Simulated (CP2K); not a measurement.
# CH4BNSn (SMILES [BH2][SnH2][C]#N): PM6

What is the vertical ionisation energy of CH4BNSn at PM6? 

The results are computed with CP2K 2026.2.

2 further runs of the same task are left out: 1 that didn't finish, 1 set aside as unsound or not needed.

## Step 1: Starting point

CH4BNSn has 8 atoms, charge 0, and is taken as a singlet. SMILES: `[BH2][SnH2][C]#N`. The shape comes from GFN2-xTB, which is rough for such elements, and wasn't checked as a minimum.

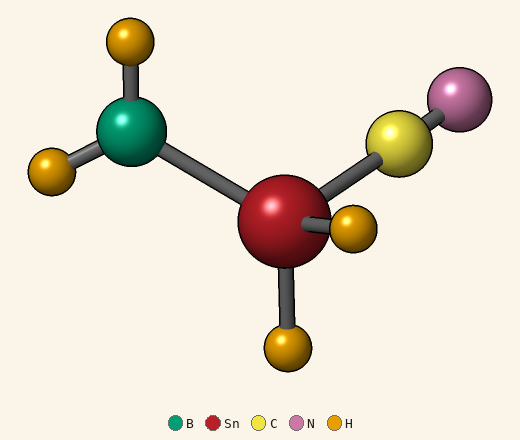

The structure, seen from a chosen angle (boron teal, tin red, carbon yellow, nitrogen pink, hydrogen amber).

## Step 2: A single-point energy at PM6

Input file gas.inp:

```
&FORCE_EVAL
    METHOD QS
    &DFT
        &QS
            METHOD PM6
            EPS_DEFAULT 1.0E-10
            &SE
                &COULOMB
                    CUTOFF [angstrom] 50
                    RC_RANGE [angstrom] 0
                &END COULOMB
                &EXCHANGE
                    CUTOFF [angstrom] 50
                    RC_RANGE [angstrom] 0
                &END EXCHANGE
            &END SE
        &END QS
        &POISSON
            PERIODIC NONE
            POISSON_SOLVER ANALYTIC
        &END POISSON
        &SCF
            SCF_GUESS ATOMIC
            EPS_SCF 1.0E-06
            MAX_SCF 30
            &OT
                MINIMIZER CG
                PRECONDITIONER FULL_ALL
            &END OT
            &OUTER_SCF
                EPS_SCF 1.0E-06
                MAX_SCF 5
            &END OUTER_SCF
        &END SCF
        &PRINT
            &MOMENTS
                PERIODIC F
                REFERENCE COM
                MAX_MOMENT 1
            &END MOMENTS
            &MO_CUBES
                NLUMO 3
                NHOMO -1
                WRITE_CUBE F
            &END MO_CUBES
            &HIRSHFELD OFF
            &END HIRSHFELD
        &END PRINT
    &END DFT
    &SUBSYS
        &CELL
            ABC 20.3 19.7 18.5
            PERIODIC NONE
        &END CELL
        &COORD
            UNIT bohr
            B     -1.9432432     2.5421730    -0.5378916
            Sn    -0.3874505    -1.2742234    -0.2045062
            C      3.3793027    -1.1354419     1.0556199
            N      5.4241565    -0.9953376     1.7389449
            H     -2.6689358     3.2924131    -2.4695508
            H     -2.0216290     3.8455171     1.2286810
            H     -0.1213582    -3.0880204    -2.7753463
            H     -1.6608425    -3.1870987     1.9640491
        &END COORD
        &TOPOLOGY
            &CENTER_COORDINATES
            &END CENTER_COORDINATES
        &END TOPOLOGY
    &END SUBSYS
&END FORCE_EVAL
&GLOBAL
    PROJECT gas
    RUN_TYPE ENERGY
    PRINT_LEVEL MEDIUM
&END GLOBAL
```

Command:

```
OMP_NUM_THREADS=1 cp2k.psmp -i gas.inp > gas.out 2>&1
```

Log:

```text
CP2K| version string:                                       CP2K version 2026.2
[...]
 GLOBAL| Method name                                                        CP2K
[...]
 GLOBAL| Run type                                                         ENERGY
[...]
                             - Atoms:                                          8
[...]
                             - Spherical basis functions:                     20
[...]
 Number of electrons:                                                         20
[...]
     1 OT CG       0.15E+00    0.0     0.39762714       -14.0563796218 -1.41E+01
[...]
     4 OT CG       0.35E+00    0.0     0.00000048       -17.7924773119 -1.04E-10
  *** SCF run converged in     4 steps ***
  Core-core repulsion energy [eV]:                            849.94666537064688
  Core Hamiltonian energy [eV]:                              -736.24657609117196
  Two-electron integral energy [eV]:                        -1195.71603834521147
  Electronic energy [eV]:                                   -1334.10459526377781
  Total energy [eV]:                                         -484.15792989313081
  Atomic reference energy [eV]:                               486.38041065452410
  Heat of formation [kcal/mol]:                                51.25162796424165
[...]
 SE_DIPOLE| Moment [Debye]          4.60247877      -0.29604360       1.48307103
 SE_DIPOLE| Derivative [a.u.]       0.00000000       0.00000000       0.00000000
 *** WARNING in qs_scf_post_se.F:140 :: Printing of MO cube files not ***
 *** implemented for Semi-Empirical method.                           ***
 ENERGY| Total FORCE_EVAL ( QS ) energy [hartree]            -17.792477311898200
[...]
```

It took 0.99 s on 1 thread of Arm Neoverse N1, shared host; peak memory 0.14 GiB.

## Step 3: The doublet cation

Input file qs.inp:

```
&GLOBAL
   PROJECT qs
   RUN_TYPE ENERGY
   PRINT_LEVEL MEDIUM
&END GLOBAL

&FORCE_EVAL
   METHOD QS
   &DFT
      CHARGE 1
      MULTIPLICITY 2
      UNRESTRICTED_KOHN_SHAM T
      &QS
         METHOD PM6
         EPS_DEFAULT 1.0E-10
         &SE
            &COULOMB
               CUTOFF [angstrom] 50
               RC_RANGE [angstrom] 0
            &END COULOMB
            &EXCHANGE
               CUTOFF [angstrom] 50
               RC_RANGE [angstrom] 0
            &END EXCHANGE
         &END SE
      &END QS
      &POISSON
         PERIODIC NONE
         POISSON_SOLVER ANALYTIC
      &END POISSON
      &SCF
         SCF_GUESS ATOMIC
         EPS_SCF 1.0E-06
         MAX_SCF 80
         ADDED_MOS 2
         &DIAGONALIZATION
            ALGORITHM STANDARD
         &END DIAGONALIZATION
         &MIXING
            METHOD DIRECT_P_MIXING
            ALPHA 0.4
         &END MIXING
      &END SCF
      &PRINT
         &MOMENTS
            PERIODIC F
            REFERENCE COM
            MAX_MOMENT 1
         &END MOMENTS
         &MO ON
            ENERGIES T
            OCCUPATION_NUMBERS T
            NDIGITS 6
            &EACH
               QS_SCF 0
            &END EACH
            ADD_LAST NUMERIC
         &END MO
         &HIRSHFELD OFF
         &END HIRSHFELD
      &END PRINT
   &END DFT
   &SUBSYS
      &CELL
         ABC 20.3 19.7 18.5
         PERIODIC NONE
      &END CELL
      &COORD
         UNIT bohr
         B     -1.9432432     2.5421730    -0.5378916
         Sn    -0.3874505    -1.2742234    -0.2045062
         C      3.3793027    -1.1354419     1.0556199
         N      5.4241565    -0.9953376     1.7389449
         H     -2.6689358     3.2924131    -2.4695508
         H     -2.0216290     3.8455171     1.2286810
         H     -0.1213582    -3.0880204    -2.7753463
         H     -1.6608425    -3.1870987     1.9640491
      &END COORD
      &TOPOLOGY
         &CENTER_COORDINATES
         &END CENTER_COORDINATES
      &END TOPOLOGY
   &END SUBSYS
&END FORCE_EVAL
```

Command:

```
OMP_NUM_THREADS=1 cp2k.psmp -i qs.inp > qs.out 2>&1
```

Log:

```text
CP2K| version string:                                       CP2K version 2026.2
[...]
 GLOBAL| Method name                                                        CP2K
[...]
 GLOBAL| Run type                                                         ENERGY
[...]
                             - Atoms:                                          8
[...]
                             - Spherical basis functions:                     20
[...]
 Number of electrons:                                                         10
[...]
     1 P_Mix/Diag. 0.40E+00    0.0     0.48744236       -12.4610687811 -1.25E+01
[...]
    30 DIIS/Diag.  0.10E-06    0.0     0.00000056       -17.4117675068 -1.46E-12
  *** SCF run converged in    30 steps ***
  Core-core repulsion energy [eV]:                            849.94666537064688
  Core Hamiltonian energy [eV]:                              -710.42719693263473
  Two-electron integral energy [eV]:                        -1226.63551537071521
  Electronic energy [eV]:                                   -1323.74495461799233
  Total energy [eV]:                                         -473.79828924734545
  Atomic reference energy [eV]:                               486.38041065452410
  Heat of formation [kcal/mol]:                               290.15063552558445
[...]
 SE_DIPOLE| Moment [Debye]          6.42725544      -3.79108924       1.90455715
 SE_DIPOLE| Derivative [a.u.]       0.00000000       0.00000000       0.00000000
 ENERGY| Total FORCE_EVAL ( QS ) energy [hartree]            -17.411767506752096
[...]
```

It took 0.52 s on 1 thread of Arm Neoverse N1, shared host; peak memory 0.14 GiB.

## Step 4: Outcome

At PM6:

```
                                          quantity           value
                     singlet CH4BNSn: total energy    -17.79248 Eh
                    singlet CH4BNSn: dipole moment          4.84 D
                singlet CH4BNSn: heat of formation   51.3 kcal/mol
                      doublet cation: total energy    -17.41177 Eh
doublet cation: HOMO energy (highest over α and β)       -15.57 eV
 doublet cation: LUMO energy (lowest over α and β)       -10.19 eV
                 doublet cation: heat of formation  290.2 kcal/mol
vertical ionisation energy (to the doublet cation)       10.360 eV
```

What this shows: Removing an electron at fixed nuclei costs 10.36 eV (1000 kJ/mol).
